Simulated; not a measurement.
# Run report: GaNH5ClO2, molecular dynamics (part 1 of 3)

The run: molecular dynamics of GaNH5ClO2. Method and program: RKS B3LYP-D4/def2-SVP.

It belongs to a series of runs on one base structure; here: dynamics from the highest image of the converged band.

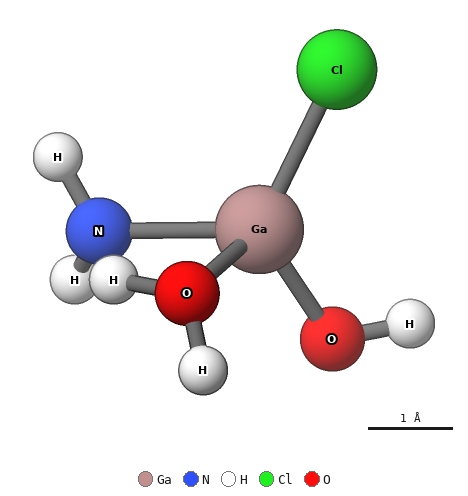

The starting structure (ball-and-stick view, seen at a tilt). Sticks mark near contacts.

Input:
```yaml
crystal:
  periodic: [false, false, false]
  atoms:
    - { symbol: Ga, position_ang: [-0.017303, -0.32619, 0.170809] }
    - { symbol: "N", position_ang: [0.097225, -0.237046, 2.122872] }
    - { symbol: H, position_ang: [-0.768425, -0.011746, 2.613509] }
    - { symbol: H, position_ang: [0.857787, 0.29548, 2.5447] }
    - { symbol: Cl, position_ang: [1.544067, 0.646892, -0.97518] }
    - { symbol: O, position_ang: [-1.714343, -0.376958, -0.411955] }
    - { symbol: H, position_ang: [-1.839916, -0.038066, -1.306622] }
    - { symbol: O, position_ang: [0.499231, -2.155227, 0.765107] }
    - { symbol: H, position_ang: [-0.136485, -2.869197, 0.614593] }
    - { symbol: H, position_ang: [0.336664, -1.54114, 1.762568] }
basis:
  gaussian: { orbitals: def2-SVP }
hamiltonian:
  xc: b3lyp
  dispersion: d4
md:
  timestep: 0.5
  n_steps: 200
  ensemble: nve
  temperature: 300.0
  initial_velocities: maxwell_boltzmann
  seed: 2339
```

Hardware: 4 threads of Arm Neoverse V1, 24 GiB of memory available, shared host.

Launch command:
```bash
dft run input.yaml --threads 4 --pin off --max-ram 5120MiB --backend cpu --events-out ev --progress --plain --runs-dir out
```

Output:
```
Engine: dft, aarch64-unknown-linux-gnu
Functional definition: B3LYP
  parameter a0 = 0.2
  parameter ax = 0.72
  parameter ac = 0.81
  exchange = (1 - a0 - ax)*slater_x + ax*b88_x + a0*exact_x
  correlation = (1 - ac)*vwn_rpa_c + ac*lyp_c
1211 factors; integrals over basis functions are off by at most 4.6e-4 eV
mean field evaluation 1: about -70542.9403 eV, gradient 8.7e1 eV
mean field evaluation 2: about -70514.9788 eV, gradient 1.5e2 eV
mean field evaluation 4: about -70556.1390 eV, gradient 8.6e0 eV
mean field evaluation 8: about -70556.2863 eV, gradient 3.5e-1 eV
mean field evaluation 16: about -70556.2865 eV, gradient 2.3e-5 eV
mean field -70556.28654986 eV, -2592.8957059387 hartree, gradient 2.3e-5 eV, S^2 0.000000; 0 other end points of the search recorded, 0 dependent functions left out
the calculation of the forces begins
reference -70556.28680042 eV, -2592.8957151467 hartree; 38, 38 occupied and 79, 79 virtual orbitals, 1211 factors
md step     0: t =     0.00 fs  T =   300.0 K  F+E_penalty+E_count = -70556.64933739 eV  E_kin = 0.310224 eV  conserved = -70556.33911340 eV  (28 SCF iters)
these checks for a lower state are left out or cut short: starts, cluster_reference, orbital_swaps, neighbouring_geometries, increment
1211 factors; integrals over basis functions are off by at most 4.6e-4 eV
mean field -70556.28386648 eV, -2592.8956073264 hartree, gradient 7.2e-5 eV, S^2 0.000000; 0 other end points of the search recorded, 0 dependent functions left out
the calculation of the forces begins
reference -70556.28411736 eV, -2592.8956165460 hartree; 38, 38 occupied and 79, 79 virtual orbitals, 1211 factors
md step     1: t =     0.50 fs  T =   297.1 K  F+E_penalty+E_count = -70556.64626958 eV  E_kin = 0.307227 eV  conserved = -70556.33904302 eV  (29 SCF iters, 3 dispersion substeps)
[... from here on the SCF iterations and repeated set-up lines of each step are left out, up to the last step ...]
md step     2: t =     1.00 fs  T =   289.1 K  F+E_penalty+E_count = -70556.63785594 eV  E_kin = 0.298980 eV  conserved = -70556.33887587 eV  (28 SCF iters, 3 dispersion substeps)
md step     3: t =     1.50 fs  T =   278.5 K  F+E_penalty+E_count = -70556.62670291 eV  E_kin = 0.288018 eV  conserved = -70556.33868461 eV  (28 SCF iters, 3 dispersion substeps)
md step     4: t =     2.00 fs  T =   268.2 K  F+E_penalty+E_count = -70556.61583080 eV  E_kin = 0.277289 eV  conserved = -70556.33854132 eV  (28 SCF iters, 3 dispersion substeps)
md step     5: t =     2.50 fs  T =   260.2 K  F+E_penalty+E_count = -70556.60752830 eV  E_kin = 0.269034 eV  conserved = -70556.33849392 eV  (28 SCF iters, 3 dispersion substeps)
md step     6: t =     3.00 fs  T =   255.3 K  F+E_penalty+E_count = -70556.60259922 eV  E_kin = 0.264049 eV  conserved = -70556.33855039 eV  (27 SCF iters, 3 dispersion substeps)
md step     7: t =     3.50 fs  T =   252.9 K  F+E_penalty+E_count = -70556.60023602 eV  E_kin = 0.261556 eV  conserved = -70556.33868050 eV  (27 SCF iters, 3 dispersion substeps)
md step     8: t =     4.00 fs  T =   251.1 K  F+E_penalty+E_count = -70556.59849609 eV  E_kin = 0.259666 eV  conserved = -70556.33883028 eV  (27 SCF iters, 3 dispersion substeps)
md step     9: t =     4.50 fs  T =   247.8 K  F+E_penalty+E_count = -70556.59515845 eV  E_kin = 0.256216 eV  conserved = -70556.33894238 eV  (28 SCF iters, 3 dispersion substeps)
md step    10: t =     5.00 fs  T =   241.4 K  F+E_penalty+E_count = -70556.58863779 eV  E_kin = 0.249662 eV  conserved = -70556.33897535 eV  (28 SCF iters, 3 dispersion substeps)
md step    11: t =     5.50 fs  T =   231.8 K  F+E_penalty+E_count = -70556.57863095 eV  E_kin = 0.239711 eV  conserved = -70556.33891985 eV  (28 SCF iters, 3 dispersion substeps)
md step    12: t =     6.00 fs  T =   219.9 K  F+E_penalty+E_count = -70556.56624326 eV  E_kin = 0.227439 eV  conserved = -70556.33880398 eV  (28 SCF iters, 3 dispersion substeps)
md step    13: t =     6.50 fs  T =   207.8 K  F+E_penalty+E_count = -70556.55352632 eV  E_kin = 0.214845 eV  conserved = -70556.33868139 eV  (28 SCF iters, 3 dispersion substeps)
md step    14: t =     7.00 fs  T =   197.3 K  F+E_penalty+E_count = -70556.54263395 eV  E_kin = 0.204034 eV  conserved = -70556.33860041 eV  (28 SCF iters, 3 dispersion substeps)
md step    15: t =     7.50 fs  T =   190.0 K  F+E_penalty+E_count = -70556.53504581 eV  E_kin = 0.196467 eV  conserved = -70556.33857862 eV  (28 SCF iters, 3 dispersion substeps)
md step    16: t =     8.00 fs  T =   186.3 K  F+E_penalty+E_count = -70556.53125449 eV  E_kin = 0.192652 eV  conserved = -70556.33860253 eV  (28 SCF iters, 3 dispersion substeps)
md step    17: t =     8.50 fs  T =   186.0 K  F+E_penalty+E_count = -70556.53094949 eV  E_kin = 0.192301 eV  conserved = -70556.33864854 eV  (29 SCF iters, 3 dispersion substeps)
md step    18: t =     9.00 fs  T =   188.3 K  F+E_penalty+E_count = -70556.53338588 eV  E_kin = 0.194682 eV  conserved = -70556.33870346 eV  (28 SCF iters, 3 dispersion substeps)
md step    19: t =     9.50 fs  T =   192.3 K  F+E_penalty+E_count = -70556.53763062 eV  E_kin = 0.198867 eV  conserved = -70556.33876389 eV  (29 SCF iters, 3 dispersion substeps)
md step    20: t =    10.00 fs  T =   197.1 K  F+E_penalty+E_count = -70556.54266563 eV  E_kin = 0.203842 eV  conserved = -70556.33882413 eV  (28 SCF iters, 3 dispersion substeps)
md step    21: t =    10.50 fs  T =   201.7 K  F+E_penalty+E_count = -70556.54748380 eV  E_kin = 0.208607 eV  conserved = -70556.33887632 eV  (28 SCF iters, 3 dispersion substeps)
md step    22: t =    11.00 fs  T =   205.3 K  F+E_penalty+E_count = -70556.55119538 eV  E_kin = 0.212278 eV  conserved = -70556.33891696 eV  (28 SCF iters, 3 dispersion substeps)
md step    23: t =    11.50 fs  T =   207.1 K  F+E_penalty+E_count = -70556.55306377 eV  E_kin = 0.214114 eV  conserved = -70556.33894983 eV  (28 SCF iters, 3 dispersion substeps)
md step    24: t =    12.00 fs  T =   206.4 K  F+E_penalty+E_count = -70556.55245652 eV  E_kin = 0.213479 eV  conserved = -70556.33897751 eV  (29 SCF iters, 3 dispersion substeps)
md step    25: t =    12.50 fs  T =   202.9 K  F+E_penalty+E_count = -70556.54883060 eV  E_kin = 0.209837 eV  conserved = -70556.33899314 eV  (28 SCF iters, 3 dispersion substeps)
md step    26: t =    13.00 fs  T =   196.2 K  F+E_penalty+E_count = -70556.54186264 eV  E_kin = 0.202881 eV  conserved = -70556.33898120 eV  (28 SCF iters, 3 dispersion substeps)
md step    27: t =    13.50 fs  T =   186.4 K  F+E_penalty+E_count = -70556.53170895 eV  E_kin = 0.192784 eV  conserved = -70556.33892482 eV  (29 SCF iters, 3 dispersion substeps)
md step    28: t =    14.00 fs  T =   174.5 K  F+E_penalty+E_count = -70556.51926776 eV  E_kin = 0.180451 eV  conserved = -70556.33881694 eV  (28 SCF iters, 3 dispersion substeps)
md step    29: t =    14.50 fs  T =   162.1 K  F+E_penalty+E_count = -70556.50627580 eV  E_kin = 0.167607 eV  conserved = -70556.33866858 eV  (28 SCF iters, 3 dispersion substeps)
md step    30: t =    15.00 fs  T =   151.4 K  F+E_penalty+E_count = -70556.49511073 eV  E_kin = 0.156599 eV  conserved = -70556.33851209 eV  (25 SCF iters, 3 dispersion substeps)
md step    31: t =    15.50 fs  T =   144.9 K  F+E_penalty+E_count = -70556.48825736 eV  E_kin = 0.149861 eV  conserved = -70556.33839665 eV  (25 SCF iters, 3 dispersion substeps)
md step    32: t =    16.00 fs  T =   144.2 K  F+E_penalty+E_count = -70556.48752509 eV  E_kin = 0.149152 eV  conserved = -70556.33837287 eV  (25 SCF iters, 3 dispersion substeps)
md step    33: t =    16.50 fs  T =   149.7 K  F+E_penalty+E_count = -70556.49326969 eV  E_kin = 0.154801 eV  conserved = -70556.33846857 eV  (26 SCF iters, 3 dispersion substeps)
md step    34: t =    17.00 fs  T =   159.9 K  F+E_penalty+E_count = -70556.50399244 eV  E_kin = 0.165325 eV  conserved = -70556.33866718 eV  (29 SCF iters, 3 dispersion substeps)
md step    35: t =    17.50 fs  T =   171.9 K  F+E_penalty+E_count = -70556.51662756 eV  E_kin = 0.177720 eV  conserved = -70556.33890710 eV  (28 SCF iters, 3 dispersion substeps)
md step    36: t =    18.00 fs  T =   182.2 K  F+E_penalty+E_count = -70556.52752367 eV  E_kin = 0.188420 eV  conserved = -70556.33910349 eV  (28 SCF iters, 3 dispersion substeps)
md step    37: t =    18.50 fs  T =   188.2 K  F+E_penalty+E_count = -70556.53376714 eV  E_kin = 0.194585 eV  conserved = -70556.33918221 eV  (28 SCF iters, 3 dispersion substeps)
md step    38: t =    19.00 fs  T =   188.8 K  F+E_penalty+E_count = -70556.53432808 eV  E_kin = 0.195222 eV  conserved = -70556.33910593 eV  (28 SCF iters, 3 dispersion substeps)
md step    39: t =    19.50 fs  T =   185.4 K  F+E_penalty+E_count = -70556.53061450 eV  E_kin = 0.191727 eV  conserved = -70556.33888793 eV  (28 SCF iters, 3 dispersion substeps)
md step    40: t =    20.00 fs  T =   181.4 K  F+E_penalty+E_count = -70556.52620764 eV  E_kin = 0.187609 eV  conserved = -70556.33859842 eV  (29 SCF iters, 3 dispersion substeps)
md step    41: t =    20.50 fs  T =   181.2 K  F+E_penalty+E_count = -70556.52570395 eV  E_kin = 0.187346 eV  conserved = -70556.33835844 eV  (29 SCF iters, 3 dispersion substeps)
md step    42: t =    21.00 fs  T =   188.1 K  F+E_penalty+E_count = -70556.53283962 eV  E_kin = 0.194547 eV  conserved = -70556.33829269 eV  (28 SCF iters, 3 dispersion substeps)
md step    43: t =    21.50 fs  T =   203.2 K  F+E_penalty+E_count = -70556.54860618 eV  E_kin = 0.210147 eV  conserved = -70556.33845943 eV  (28 SCF iters, 3 dispersion substeps)
md step    44: t =    22.00 fs  T =   224.0 K  F+E_penalty+E_count = -70556.57042355 eV  E_kin = 0.231624 eV  conserved = -70556.33879984 eV  (28 SCF iters, 3 dispersion substeps)
md step    45: t =    22.50 fs  T =   245.5 K  F+E_penalty+E_count = -70556.59304942 eV  E_kin = 0.253881 eV  conserved = -70556.33916872 eV  (28 SCF iters, 3 dispersion substeps)
md step    46: t =    23.00 fs  T =   262.4 K  F+E_penalty+E_count = -70556.61076586 eV  E_kin = 0.271344 eV  conserved = -70556.33942167 eV  (28 SCF iters, 3 dispersion substeps)
md step    47: t =    23.50 fs  T =   270.9 K  F+E_penalty+E_count = -70556.61957826 eV  E_kin = 0.280092 eV  conserved = -70556.33948605 eV  (28 SCF iters, 3 dispersion substeps)
md step    48: t =    24.00 fs  T =   269.8 K  F+E_penalty+E_count = -70556.61838564 eV  E_kin = 0.279017 eV  conserved = -70556.33936896 eV  (27 SCF iters, 3 dispersion substeps)
md step    49: t =    24.50 fs  T =   260.9 K  F+E_penalty+E_count = -70556.60892406 eV  E_kin = 0.269793 eV  conserved = -70556.33913114 eV  (28 SCF iters, 3 dispersion substeps)
md step    50: t =    25.00 fs  T =   247.6 K  F+E_penalty+E_count = -70556.59485247 eV  E_kin = 0.255997 eV  conserved = -70556.33885558 eV  (28 SCF iters, 3 dispersion substeps)
md step    51: t =    25.50 fs  T =   233.9 K  F+E_penalty+E_count = -70556.58045870 eV  E_kin = 0.241835 eV  conserved = -70556.33862326 eV  (28 SCF iters, 3 dispersion substeps)
md step    52: t =    26.00 fs  T =   223.3 K  F+E_penalty+E_count = -70556.56938636 eV  E_kin = 0.230896 eV  conserved = -70556.33849024 eV  (28 SCF iters, 3 dispersion substeps)
md step    53: t =    26.50 fs  T =   217.9 K  F+E_penalty+E_count = -70556.56374909 eV  E_kin = 0.225278 eV  conserved = -70556.33847123 eV  (25 SCF iters, 3 dispersion substeps)
md step    54: t =    27.00 fs  T =   217.9 K  F+E_penalty+E_count = -70556.56388407 eV  E_kin = 0.225342 eV  conserved = -70556.33854238 eV  (28 SCF iters, 3 dispersion substeps)
md step    55: t =    27.50 fs  T =   222.4 K  F+E_penalty+E_count = -70556.56869707 eV  E_kin = 0.230031 eV  conserved = -70556.33866627 eV  (28 SCF iters, 3 dispersion substeps)
md step    56: t =    28.00 fs  T =   229.6 K  F+E_penalty+E_count = -70556.57623718 eV  E_kin = 0.237420 eV  conserved = -70556.33881740 eV  (28 SCF iters, 3 dispersion substeps)
md step    57: t =    28.50 fs  T =   237.1 K  F+E_penalty+E_count = -70556.58412661 eV  E_kin = 0.245141 eV  conserved = -70556.33898569 eV  (28 SCF iters, 3 dispersion substeps)
md step    58: t =    29.00 fs  T =   242.4 K  F+E_penalty+E_count = -70556.58979152 eV  E_kin = 0.250637 eV  conserved = -70556.33915415 eV  (29 SCF iters, 3 dispersion substeps)
md step    59: t =    29.50 fs  T =   243.2 K  F+E_penalty+E_count = -70556.59080399 eV  E_kin = 0.251533 eV  conserved = -70556.33927126 eV  (28 SCF iters, 3 dispersion substeps)
md step    60: t =    30.00 fs  T =   238.3 K  F+E_penalty+E_count = -70556.58569406 eV  E_kin = 0.246438 eV  conserved = -70556.33925602 eV  (29 SCF iters, 3 dispersion substeps)
md step    61: t =    30.50 fs  T =   228.3 K  F+E_penalty+E_count = -70556.57512987 eV  E_kin = 0.236080 eV  conserved = -70556.33905034 eV  (29 SCF iters, 3 dispersion substeps)
md step    62: t =    31.00 fs  T =   216.6 K  F+E_penalty+E_count = -70556.56264390 eV  E_kin = 0.223940 eV  conserved = -70556.33870388 eV  (29 SCF iters, 3 dispersion substeps)
md step    63: t =    31.50 fs  T =   208.2 K  F+E_penalty+E_count = -70556.55372845 eV  E_kin = 0.215326 eV  conserved = -70556.33840232 eV  (28 SCF iters, 3 dispersion substeps)
md step    64: t =    32.00 fs  T =   207.6 K  F+E_penalty+E_count = -70556.55300531 eV  E_kin = 0.214644 eV  conserved = -70556.33836118 eV  (28 SCF iters, 3 dispersion substeps)
md step    65: t =    32.50 fs  T =   215.1 K  F+E_penalty+E_count = -70556.56107331 eV  E_kin = 0.222429 eV  conserved = -70556.33864382 eV  (28 SCF iters, 3 dispersion substeps)
md step    66: t =    33.00 fs  T =   226.8 K  F+E_penalty+E_count = -70556.57361570 eV  E_kin = 0.234525 eV  conserved = -70556.33909109 eV  (28 SCF iters, 3 dispersion substeps)
md step    67: t =    33.50 fs  T =   236.2 K  F+E_penalty+E_count = -70556.58373913 eV  E_kin = 0.244290 eV  conserved = -70556.33944913 eV  (28 SCF iters, 3 dispersion substeps)
md step    68: t =    34.00 fs  T =   238.1 K  F+E_penalty+E_count = -70556.58574368 eV  E_kin = 0.246187 eV  conserved = -70556.33955673 eV  (28 SCF iters, 3 dispersion substeps)
md step    69: t =    34.50 fs  T =   230.3 K  F+E_penalty+E_count = -70556.57761972 eV  E_kin = 0.238199 eV  conserved = -70556.33942066 eV  (28 SCF iters, 3 dispersion substeps)
md step    70: t =    35.00 fs  T =   214.6 K  F+E_penalty+E_count = -70556.56109025 eV  E_kin = 0.221932 eV  conserved = -70556.33915780 eV  (28 SCF iters, 3 dispersion substeps)
md step    71: t =    35.50 fs  T =   194.4 K  F+E_penalty+E_count = -70556.53995114 eV  E_kin = 0.201057 eV  conserved = -70556.33889370 eV  (28 SCF iters, 3 dispersion substeps)
md step    72: t =    36.00 fs  T =   173.6 K  F+E_penalty+E_count = -70556.51818391 eV  E_kin = 0.179486 eV  conserved = -70556.33869742 eV  (28 SCF iters, 3 dispersion substeps)
md step    73: t =    36.50 fs  T =   155.0 K  F+E_penalty+E_count = -70556.49884215 eV  E_kin = 0.160265 eV  conserved = -70556.33857737 eV  (28 SCF iters, 3 dispersion substeps)
md step    74: t =    37.00 fs  T =   140.5 K  F+E_penalty+E_count = -70556.48383550 eV  E_kin = 0.145321 eV  conserved = -70556.33851441 eV  (28 SCF iters, 3 dispersion substeps)
md step    75: t =    37.50 fs  T =   131.2 K  F+E_penalty+E_count = -70556.47415939 eV  E_kin = 0.135664 eV  conserved = -70556.33849491 eV  (25 SCF iters, 3 dispersion substeps)
md step    76: t =    38.00 fs  T =   127.2 K  F+E_penalty+E_count = -70556.47008423 eV  E_kin = 0.131561 eV  conserved = -70556.33852327 eV  (25 SCF iters, 3 dispersion substeps)
md step    77: t =    38.50 fs  T =   128.1 K  F+E_penalty+E_count = -70556.47111238 eV  E_kin = 0.132499 eV  conserved = -70556.33861359 eV  (28 SCF iters, 3 dispersion substeps)
md step    78: t =    39.00 fs  T =   132.5 K  F+E_penalty+E_count = -70556.47581048 eV  E_kin = 0.137038 eV  conserved = -70556.33877289 eV  (28 SCF iters, 3 dispersion substeps)
md step    79: t =    39.50 fs  T =   138.1 K  F+E_penalty+E_count = -70556.48176386 eV  E_kin = 0.142781 eV  conserved = -70556.33898310 eV  (28 SCF iters, 3 dispersion substeps)
md step    80: t =    40.00 fs  T =   141.9 K  F+E_penalty+E_count = -70556.48592330 eV  E_kin = 0.146738 eV  conserved = -70556.33918548 eV  (28 SCF iters, 3 dispersion substeps)
md step    81: t =    40.50 fs  T =   141.5 K  F+E_penalty+E_count = -70556.48555713 eV  E_kin = 0.146277 eV  conserved = -70556.33927988 eV  (28 SCF iters, 3 dispersion substeps)
md step    82: t =    41.00 fs  T =   136.0 K  F+E_penalty+E_count = -70556.47975487 eV  E_kin = 0.140589 eV  conserved = -70556.33916586 eV  (29 SCF iters, 3 dispersion substeps)
md step    83: t =    41.50 fs  T =   127.6 K  F+E_penalty+E_count = -70556.47080061 eV  E_kin = 0.131963 eV  conserved = -70556.33883747 eV  (28 SCF iters, 3 dispersion substeps)
md step    84: t =    42.00 fs  T =   121.5 K  F+E_penalty+E_count = -70556.46405546 eV  E_kin = 0.125596 eV  conserved = -70556.33845902 eV  (28 SCF iters, 3 dispersion substeps)
md step    85: t =    42.50 fs  T =   122.9 K  F+E_penalty+E_count = -70556.46538286 eV  E_kin = 0.127088 eV  conserved = -70556.33829510 eV  (28 SCF iters, 3 dispersion substeps)
md step    86: t =    43.00 fs  T =   134.2 K  F+E_penalty+E_count = -70556.47727043 eV  E_kin = 0.138782 eV  conserved = -70556.33848850 eV  (28 SCF iters, 3 dispersion substeps)
```

The B3LYP-D4/def2-SVP dynamics run behind this (10 atoms in its input) took 6.8 min on 4 threads of Arm Neoverse V1. The machine was shared, and the program was a development build.
